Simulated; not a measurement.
# F-GaN-H chair monolayer in a perpendicular field

What dipole does a perpendicular field induce in the F-GaN-H chair monolayer, and does the gap follow? A positive field points along +c.

Method: plane-wave DFT, PBE-D3(BJ), built-in PAW, in the first sound run; inputs show where later runs differ.

## 1. Set-up

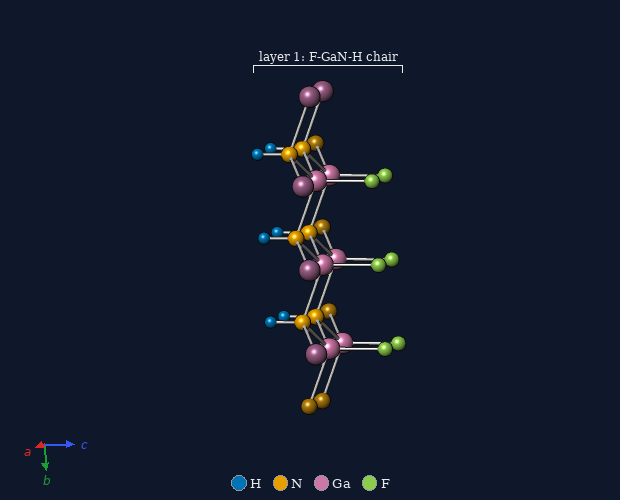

Start, viewed from the side, with the c axis across the page; hydrogen blue, nitrogen orange, gallium pink, fluorine green. 2×3×1 cells are drawn. Some periodic images of atoms are drawn too.

The cell holds 4 atoms: 1 H, 1 N, 1 Ga and 1 F. Cell: a = 3.184 Å, b = 3.184 Å, c = 37.953 Å, α = 90.0°, β = 90.0°, γ = 120.0°. Vacuum lies along c.

As a file:

```
H N Ga F
1.0
     3.18450    0.00000    0.00000
    -1.59225    2.75786    0.00000
     0.00000    0.00000   37.95333
H N Ga F
1 1 1 1
Direct
  0.66667 0.33333 0.45451
  0.66667 0.33333 0.48138
  0.33333 0.66667 0.49833
  0.33333 0.66667 0.54549
```

## 2. Relaxing the slab

The starting cell is a guess, so the in-plane lattice and the atoms are relaxed first, with the slab cut off from its images along the normal.

Contents of input.yaml:

```yaml
crystal:
  lattice:
    - [3.1845, 0.0, 0.0]
    - [-1.59225, 2.7578578984, 0.0]
    - [0.0, 0.0, 37.9533333354]
  atoms:
    - { symbol: H, position: [0.6666666667, 0.3333333333, 0.4545055331] }
    - { symbol: "N", position: [0.6666666667, 0.3333333333, 0.4813806429] }
    - { symbol: Ga, position: [0.3333333333, 0.6666666667, 0.498331284] }
    - { symbol: F, position: [0.3333333333, 0.6666666667, 0.5454944669] }
  periodic: [true, true, false]
kpoints:
  mp_grid: { grid: [12, 12, 1] }
hamiltonian:
  xc: pbe
  dispersion: d3bj
scf:
  occupations: { method: fermi_dirac, width: 0.05 }
  convergence: { dr2_threshold: 1.0e-09 }
relax:
  f_tol: 0.004
  max_steps: 90
  cell: {}
output:
  write_potential: true
  write_density: true
  volumetric_format: npy
```

Command:

```bash
$ dft run input.yaml --threads 2 --pin off --max-ram 3072MiB --backend cpu --events-out ev --progress --plain --runs-dir out
```

Numbers of over 12 decimals in the logs are rounded to 6 here.

The log of the run:

```text
Warning: relax.cell: scf.convergence.dr2_threshold = 1e-9 eV is looser than the 2.21004026171e-10 eV advised for a relaxation that steers and ends on the stress (1e-10 eV for each atom of the cell: 4, times the square of relax.cell.stress_2d_tol = 0.05 N/m over 13.5 Å (the atoms' height at the walk's start and 5 Å past either face), 3.717e-2 GPa, over a crystal's default 0.05). What an SCF threshold leaves in a stress goes as its square root, and in the free energy as the threshold itself, and one threshold admits the most on a small cell: [figures from the program's tests cut] Set scf.convergence.dr2_threshold to 2.21004026171e-10 eV or tighter. [rest of the remark cut]
Engine: dft, aarch64-unknown-linux-gnu
Pseudopotentials: kind: paw
Pseudopotential: H, paw, valence charge 1, recommended cutoff 420 eV (normal), H.paw
Pseudopotential: N, paw, valence charge 5, recommended cutoff 420 eV (normal), N.paw
Pseudopotential: Ga, paw, valence charge 13, recommended cutoff 420 eV (normal), Ga.paw
Pseudopotential: F, paw, valence charge 7, recommended cutoff 420 eV (normal), F.paw
Functional definition: PBE
  parameter kappa = 0.804
  parameter beta = 0.066725
  exchange = pbe_x(kappa = kappa, mu = beta*pi^2/3)
  correlation = pbe_c(beta = beta)
Crystal: 4 atoms, lattice volume = 333.321 Å³
Basis set: ecut = 420 eV, 6547 PW (Γ), exchange–correlation on 48×48×512 points (8 copies of the dense FFT grid, shifted against one another)
Bands: 17, of which v1, the nominal top of the filled ones, is band 13 counted from 1 (12 counted from 0)
Symmetry: 6 space group operations
Space group: P3m1 (ITA 156), of the structure as read, at distance tolerance 6.9e-5 Å
k-points: 19 of 144 (time reversal used)
Non-local potential: H, projectors of the file, l = 0: 2, l = 1: 1
Non-local potential: N, projectors of the file, l = 0: 2, l = 1: 2, l = 2: 1
Non-local potential: Ga, projectors of the file, l = 0: 2, l = 1: 2, l = 2: 3, l = 3: 1
Non-local potential: F, projectors of the file, l = 0: 2, l = 1: 2, l = 2: 1
PAW form: soft (Blöchl's): semilocal exchange-correlation on the pseudo side does not see the compensation charge
PAW one-centre angular grid: H, 110 points (default); XC on 64 Gauss nodes
PAW one-centre angular grid: N, 110 points (default); XC on 64 Gauss nodes
PAW one-centre angular grid: Ga, 590 points (default); XC on 64 Gauss nodes
PAW one-centre angular grid: F, 110 points (default); XC on 64 Gauss nodes
Initial density: superposition of atomic densities (neutral atoms: chi_scale 0, normalization atom), corrected by the library's trained network
Initial wavefunctions: pseudopotential atomic-orbital guess
Functional: x = pbe(κ = 0.804, μ = 0.219515), c = pbe(β = 0.066725)
SCF iter   1: F=—  HF=-4992.630311 eV  |F-HF|=—  |Δ(HF+E_count)|=         —  Δρ=1.16e-3  dr2=7.93e-3  ethr=1.77e-3  ⟨swp⟩=9.4  Hψ=2326  notcnv=0
preconditioner: auto → Resta (q_TF=auto, 1.783 Å⁻¹)  ε∞=1.5  [insulator: Δε(μ)=1.817 eV  Ē_g=14.767 eV  σ=0.050 eV  W_gap=1.00  n_scr=20 (ndim 8)  ℏωp=10.4 eV  f_vac=0.842  D(μ)=0.00/eV (n_scr^D=0)  ε∞_Penn≈1.5  vacuum switching on, ρ_ref=1.6e-2 e/Å³]
SCF iter   2: F=—  HF=-4992.632040 eV  |F-HF|=—  |Δ(HF+E_count)|=   1.73e-3  Δρ=7.34e-4  dr2=2.32e-3  ethr=3.05e-5  ⟨swp⟩=3.3  Hψ=933  notcnv=0
SCF iter   3: F=—  HF=-4992.632602 eV  |F-HF|=—  |Δ(HF+E_count)|=   5.62e-4  Δρ=6.73e-4  dr2=1.83e-3  ethr=8.93e-6  ⟨swp⟩=2.5  Hψ=665  notcnv=0
SCF iter   4: F=—  HF=-4992.632390 eV  |F-HF|=—  |Δ(HF+E_count)|=   2.12e-4  Δρ=1.86e-4  dr2=9.38e-5  ethr=7.04e-6  ⟨swp⟩=3.1  Hψ=665  notcnv=0
SCF iter   5: F=—  HF=-4992.632352 eV  |F-HF|=—  |Δ(HF+E_count)|=   3.73e-5  Δρ=3.57e-5  dr2=3.11e-6  ethr=3.61e-7  ⟨swp⟩=3.2  Hψ=651  notcnv=0
SCF iter   6: F=—  HF=-4992.632355 eV  |F-HF|=—  |Δ(HF+E_count)|=   2.68e-6  Δρ=1.20e-5  dr2=3.51e-7  ethr=1.20e-8  ⟨swp⟩=2.9  Hψ=638  notcnv=0
SCF iter   7: F=—  HF=-4992.632356 eV  |F-HF|=—  |Δ(HF+E_count)|=   1.42e-6  Δρ=3.98e-6  dr2=3.40e-8  ethr=1.35e-9  ⟨swp⟩=2.9  Hψ=608  notcnv=0
SCF iter   8: F=—  HF=-4992.632356 eV  |F-HF|=—  |Δ(HF+E_count)|=   3.46e-8  Δρ=1.38e-6  dr2=3.46e-9  ethr=1.31e-10  ⟨swp⟩=2.8  Hψ=651  notcnv=0
SCF iter   9: F=-4992.632356 eV  HF=-4992.632356 eV  |F-HF|=6.73e-11  |Δ(HF+E_count)|=   4.75e-9  Δρ=4.15e-7  dr2=3.14e-10  ethr=3.85e-12  ⟨swp⟩=10.6  Hψ=2424  notcnv=0
SCF 1 converged in 9 iterations: F = -4992.632356 eV  dr2 = 3.14e-10
  greatest PAW one-centre occupation: 0.996 electrons in one spin orbital (limit 2), on the Ga atom at site 2 (counted from 0), in its partial waves of l = 2
relax step   1: F+E_penalty+E_count = -4992.63235649 eV  Δ(F+E_penalty+E_count) = +0.000e0 eV  max|allowed force component| = 2.117e0 eV/Å  Δτ_max = 0.0000 Å  P = +3.084 N/m  Ω = 333.321 Å³  fix = [c, alpha, beta]  reactions: c +0.000 N/m  (9 SCF iters, accepted)
Crystal: 4 atoms, lattice volume = 338.557 Å³
Basis set: ecut = 420 eV, 6715 PW (Γ), exchange–correlation on 48×48×512 points (8 copies of the dense FFT grid, shifted against one another)
Initial density: handed on by an earlier stage of this run
Initial wavefunctions: those handed on with the density
iter 1 solved again at ethr=6.13e-5 eV; its pass at ethr=3.10e-3 eV (dr2=1.59e-2 eV) is discarded
SCF iter   1: F=—  HF=-4992.699115 eV  |F-HF|=—  |Δ(HF+E_count)|=         —  Δρ=1.84e-3  dr2=1.60e-2  ethr=6.13e-5  ⟨swp⟩=1.9  Hψ=2259  notcnv=0
preconditioner: auto → Resta (q_TF=auto, 1.779 Å⁻¹)  ε∞=1.5  [insulator: Δε(μ)=1.846 eV  Ē_g=14.456 eV  σ=0.050 eV  W_gap=1.00  n_scr=20 (ndim 8)  ℏωp=10.3 eV  f_vac=0.845  D(μ)=0.00/eV (n_scr^D=0)  ε∞_Penn≈1.5  vacuum switching on, ρ_ref=1.5e-2 e/Å³]
SCF iter   2: F=—  HF=-4992.695055 eV  |F-HF|=—  |Δ(HF+E_count)|=   4.06e-3  Δρ=1.16e-3  dr2=2.53e-3  ethr=6.13e-5  ⟨swp⟩=3.3  Hψ=731  notcnv=0
SCF iter   3: F=—  HF=-4992.694572 eV  |F-HF|=—  |Δ(HF+E_count)|=   4.82e-4  Δρ=4.50e-4  dr2=5.33e-4  ethr=9.72e-6  ⟨swp⟩=2.7  Hψ=655  notcnv=0
SCF iter   4: F=—  HF=-4992.694522 eV  |F-HF|=—  |Δ(HF+E_count)|=   5.07e-5  Δρ=2.79e-4  dr2=1.49e-4  ethr=2.05e-6  ⟨swp⟩=2.8  Hψ=511  notcnv=0
SCF iter   5: F=—  HF=-4992.694502 eV  |F-HF|=—  |Δ(HF+E_count)|=   1.95e-5  Δρ=7.46e-5  dr2=9.49e-6  ethr=5.74e-7  ⟨swp⟩=2.6  Hψ=701  notcnv=0
SCF iter   6: F=—  HF=-4992.694448 eV  |F-HF|=—  |Δ(HF+E_count)|=   5.44e-5  Δρ=1.87e-5  dr2=9.69e-7  ethr=3.65e-8  ⟨swp⟩=2.7  Hψ=614  notcnv=0
SCF iter   7: F=—  HF=-4992.694451 eV  |F-HF|=—  |Δ(HF+E_count)|=   2.86e-6  Δρ=5.79e-6  dr2=5.30e-8  ethr=3.73e-9  ⟨swp⟩=3.2  Hψ=684  notcnv=0
[...]
relax step   4: F+E_penalty+E_count = -4992.70911078 eV  Δ(F+E_penalty+E_count) = -1.009e-4 eV  max|allowed force component| = 8.719e-3 eV/Å  Δτ_max = 0.0044 Å  P = +0.024 N/m  Ω = 345.401 Å³  energy of the carried Pulay correction = -6.535e-3 eV  fix = [c, alpha, beta]  reactions: c +0.000 N/m  (7 SCF iters, accepted)
[...]
relax step   5: F+E_penalty+E_count = -4992.70902681 eV  Δ(F+E_penalty+E_count) = +8.397e-5 eV  max|allowed force component| = 1.954e-3 eV/Å  Δτ_max = 0.0006 Å  P = +0.004 N/m  Ω = 345.578 Å³  energy of the carried Pulay correction = -6.629e-3 eV  fix = [c, alpha, beta]  reactions: c +0.000 N/m  (6 SCF iters, accepted)
[...]
relax step   6: F+E_penalty+E_count = -4992.71739571 eV  Δ(F+E_penalty+E_count) = -8.369e-3 eV  max|allowed force component| = 1.316e-3 eV/Å  Δτ_max = 0.0000 Å  P = +0.181 N/m  Ω = 345.578 Å³  fix = [c, alpha, beta]  reactions: c +0.000 N/m  stress off target by 1.81e-1 N/m on what of the cell is left free  SCF on the basis re-selected at this cell (its energy is not comparable with the rows above)  (9 SCF iters)
[...]
relax step   7: F+E_penalty+E_count = -4992.71699517 eV  Δ(F+E_penalty+E_count) = +4.005e-4 eV  max|allowed force component| = 2.138e-3 eV/Å  Δτ_max = 0.0009 Å  P = +0.013 N/m  Ω = 346.639 Å³  energy of the carried Pulay correction = -5.696e-4 eV  fix = [c, alpha, beta]  reactions: c +0.000 N/m  (7 SCF iters, accepted)
iter 1 solved again at ethr=9.43e-7 eV; its pass at ethr=3.10e-3 eV (dr2=2.45e-4 eV) is discarded
SCF iter   1: F=—  HF=-4992.716822 eV  |F-HF|=—  |Δ(HF+E_count)|=         —  Δρ=3.52e-5  dr2=1.63e-7  ethr=9.43e-7  ⟨swp⟩=4.9  Hψ=3459  notcnv=0
eigensolver tolerance schedule: the retry pair's looser diagonalisation over-reported the residual by 1498.58 of it (diagonalisation noise at 0.84 of the residual, at the tolerance the schedule requests for it); recorded, not acted on — ethr = c·dr2/N_el stays at c = 1.0e-1
preconditioner: auto → Resta (q_TF=auto, 1.772 Å⁻¹)  ε∞=1.5  [insulator: Δε(μ)=2.337 eV  Ē_g=14.597 eV  σ=0.050 eV  W_gap=1.00  n_scr=20 (ndim 8)  ℏωp=10.2 eV  f_vac=0.846  D(μ)=0.00/eV (n_scr^D=0)  ε∞_Penn≈1.5  vacuum switching on, ρ_ref=1.5e-2 e/Å³]
SCF iter   2: F=—  HF=-4992.717233 eV  |F-HF|=—  |Δ(HF+E_count)|=   4.11e-4  Δρ=1.74e-5  dr2=7.43e-8  ethr=6.29e-10  ⟨swp⟩=4.1  Hψ=933  notcnv=0
SCF iter   3: F=—  HF=-4992.717446 eV  |F-HF|=—  |Δ(HF+E_count)|=   2.12e-4  Δρ=8.48e-6  dr2=3.40e-8  ethr=2.86e-10  ⟨swp⟩=2.6  Hψ=592  notcnv=0
SCF iter   4: F=—  HF=-4992.717547 eV  |F-HF|=—  |Δ(HF+E_count)|=   1.02e-4  Δρ=1.43e-6  dr2=1.44e-9  ethr=1.31e-10  ⟨swp⟩=3.1  Hψ=681  notcnv=0
iter 5 met the thresholds in force, and the SCF goes on: an eigenvalue changes by 5.29 meV, over its tolerance of 1.06 meV (output.eigenvalues, Limitations)
SCF iter   5: F=-4992.717557 eV  HF=-4992.717556 eV  |F-HF|=5.80e-7  |Δ(HF+E_count)|=   8.69e-6  Δρ=2.31e-7  dr2=8.61e-11  ethr=3.85e-12  ⟨swp⟩=17.0  Hψ=3140  notcnv=0
iter 6 met the thresholds in force, and the SCF goes on: an eigenvalue changes by 5.05 meV, over its tolerance of 1.02 meV (output.eigenvalues, Limitations)
SCF iter   6: F=-4992.717557 eV  HF=-4992.717556 eV  |F-HF|=1.82e-7  |Δ(HF+E_count)|=   3.98e-7  Δρ=9.44e-8  dr2=1.30e-11  ethr=1.00e-12  ⟨swp⟩=8.7  Hψ=2240  notcnv=0
Mixer restart at iter 6: flushing history
SCF iter   7: F=-4992.717557 eV  HF=-4992.717557 eV  |F-HF|=5.28e-11  |Δ(HF+E_count)|=   1.82e-7  Δρ=4.84e-8  dr2=7.95e-12  ethr=1.00e-12  ⟨swp⟩=8.3  Hψ=2129  notcnv=0
SCF 8 converged in 7 iterations: F = -4992.717557 eV  dr2 = 7.95e-12
relax step   8: F+E_penalty+E_count = -4992.71755653 eV  Δ(F+E_penalty+E_count) = -5.614e-4 eV  max|allowed force component| = 1.951e-3 eV/Å  Δτ_max = 0.0000 Å  P = +0.018 N/m  Ω = 346.639 Å³  fix = [c, alpha, beta]  reactions: c +0.000 N/m  stress off target by 1.81e-2 N/m on what of the cell is left free  SCF on the basis re-selected at this cell (its energy is not comparable with the rows above)  (7 SCF iters)
basis re-selected at this cell: Δ(F+E_penalty+E_count) = -5.614e-4 eV, ΔP = +0.005 N/m vs the last step (what re-selecting the basis moved, of the pressure what is left beyond the Pulay correction that the steps carried, after the strain that the cell walked since its last selection, with what the two solves' SCF thresholds leave and, on support functions, any second-order correction that the steps lacked; it is no m [...]
WARN: The output density's exchange-correlation potential varies sharply where the density is thin. Do not read a vacuum level from v_tot or v_xc, or from such a field of the output density. On a cell that repeats whose density bears no net charge and no dipole along the vacuum's axis use v_es (v_loc + v_h of the components); under efield.dipole_correction with no amplitude use v_es + v_field, which holds any externa [...]
SCF converged after 7 iterations
an eigenvalue changed by more than its tolerance at an iteration that met the thresholds in force, so the SCF went on 2 times, its first undamped step at iteration 6: the last check found none over its tolerance
Free energy (F): -4992.717557 eV
Harris-Foulkes:  -4992.717557 eV  (|F-HF|=5.28e-11)
Internal energy: -4992.717557 eV  (E = F + TS)
E sigma→0 (E₀):  -4992.717557 eV
Fermi energy:    -6.126147 eV
--- Per-component energies (eV) ---
  E_band       = -415.478278
  E_kinetic    = 465.310793
  E_local      = -58406.469722  (includes V_loc(G=0)·N_el)
  E_nonlocal   = 550.739110
  E_hartree    = 28863.651800
  E_xc         = -215.813737
  E_vxc        = -245.597073  (∫ρ·V_xc dr)
  E_paw        = -2322.928025  (= ΣΔE_a)
  E_vpaw       = -506.765763  (= ΣTr[D̂ρ^β])
  E_aug_tail   = 0.000793  (compensation charges beyond the density's cutoff)
  E_ewald      = 26073.092219
  E_disp       = -0.300787  (pairwise vdW)
  E_smearing   = -0.000000  (= −TS)
  E_closure    = 0.000000  (closes the sum)
  Σ components = -4992.717557   (vs F -4992.717557, Δ=0.00e0)
--- Forces (eV/Å), atoms counted from 1 ---
  atom   1  H      0.00000000    -0.00000000    -0.00180974
  atom   2  N      0.00000000     0.00000000     0.00194941
  atom   3  Ga     0.00000000    -0.00000000    -0.00108274
  atom   4  F     -0.00000000    -0.00000000     0.00093489
  max |Σ_I F_I| component: 8.18e-6 eV/Å
--- 2D stress c σ (N/m, compression-positive) ---
        0.018128      -0.000000      -0.000000
        0.000000       0.018128      -0.000000
       -0.000000      -0.000000       0.000000
  P = ½ c Tr σ = 0.0181 N/m
--- Band table (eV; the first three rows and the last of 19) ---
  k-point 0: bands = [... 9 lower, -8.0207, -8.0207, -7.3592, -7.3592, -5.0213 (-5.0213°), -3.6069 (-3.6489°?), -3.2740, -2.6667]
  k-point 1: bands = [... 9 lower, -8.3494, -8.1071, -7.5198, -7.3743, -4.7488 (-4.7488°), -3.4375 (-3.5069°?), -3.0899, -2.5083]
  k-point 2: bands = [... 9 lower, -8.8952, -8.3360, -7.7598, -7.4128, -4.2174 (-4.2174°), -2.9993, -2.5898, -2.0497]
  k-point 18: bands = [... 9 lower, -11.0432, -9.0916, -8.1015, -8.0416, 0.2903, 0.5657, 0.5747, 0.6926]
  ° read free of the cell's end (the report's vacuum.weakly_bound_levels)
  °? not known for the slab's own: over its row's bound_up_to_ev there, or no deeper under its free states than its continued_xc_part_ev in size
--- Relaxed structure (6 steps of the walk, 6 accepted, 2 SCFs on fresh bases) ---
  F+E_penalty+E_count = -4992.71755653 eV   max|allowed force component| = 1.951e-3 eV/Å   (the final SCF, on the basis selected at the relaxed cell)
  cell:  # Å, volume = 346.6385 Å³
    - [3.247492, 4.662366118118359e-18, 0]
    - [-1.623746, 2.812411, 0]
    - [0, 0, 37.9533333354]
  atoms:
    - { symbol: H, position: [0.666667, 0.333333, 0.454420] }
    - { symbol: N, position: [0.666667, 0.333333, 0.481443] }
    - { symbol: Ga, position: [0.333333, 0.666667, 0.499093] }
    - { symbol: F, position: [0.333333, 0.666667, 0.544756] }
```

It took 61 s on 2 threads of Arm Neoverse V1, shared host; peak memory 0.55 GiB; 2 min of CPU time.

Step by step:

```
step  energy less that of the first step (eV)  largest force component (eV/Å)  volume (Å³)
   1                                   0.0000                          2.1169       333.32
   2                                  -0.0621                          0.9340       338.56
   3                                  -0.0767                          0.1417       344.74
   4                                  -0.0768                          0.0087       345.40
   5                                  -0.0767                          0.0020       345.58
  6*                                  -0.0850                          0.0013       345.58
   7                                  -0.0846                          0.0021       346.64
  8*                                  -0.0852                          0.0020       346.64
```

Relaxation steps marked * repeat the geometry before them on a plane-wave basis chosen anew for their cell, so energy and pressure can jump there.

The run keeps the 6 symmetry operations that it works with, so distortions that break them were not tested.

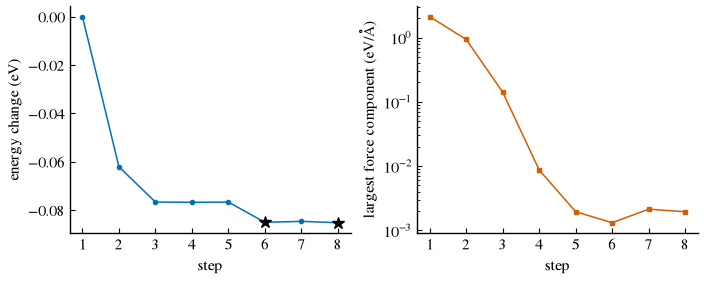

Energy and largest force along the relaxation. Stars mark steps on a basis chosen anew.

```
cell as run  before  after  change
      a (Å)   3.184  3.247  +2.0 %
      b (Å)   3.184  3.247  +2.0 %
```

The atoms that moved most (Å, along periodic axes as changes of fractional coordinates times the final cell, across vacuum about the mean position):

```
atom     dx     dy      dz  length
 Ga3  0.000  0.000   0.029   0.029
  F4  0.000  0.000  -0.028   0.028
```

Final coordinates:

```
H N Ga F
1.0
     3.24749    0.00000    0.00000
    -1.62375    2.81241    0.00000
     0.00000    0.00000   37.95333
H N Ga F
1 1 1 1
Direct
  0.66667 0.33333 0.45442
  0.66667 0.33333 0.48144
  0.33333 0.66667 0.49909
  0.33333 0.66667 0.54476
```

This step gave:

```yaml
gap_on_the_k_mesh: 2.338 eV
```

The lattice constant a goes from 3.184 to 3.247 Å.

[end of part 1 of 4]

[Logs are printed without paths, hosts, clocks, repeated set-up lines and the standing remarks that a program may print on its own settings, such as how far it seeks lower states.]

[Hosts, paths, dates, database ids (printed as entryN), source tags and the programs' standing remarks are cut or masked in the printed files.]

[Maps of the electrostatic potential energy from the program leave out the sawtooth potential of an applied field or a dipole correction, so their vacuum need not be flat; planar profiles and work functions include it.]
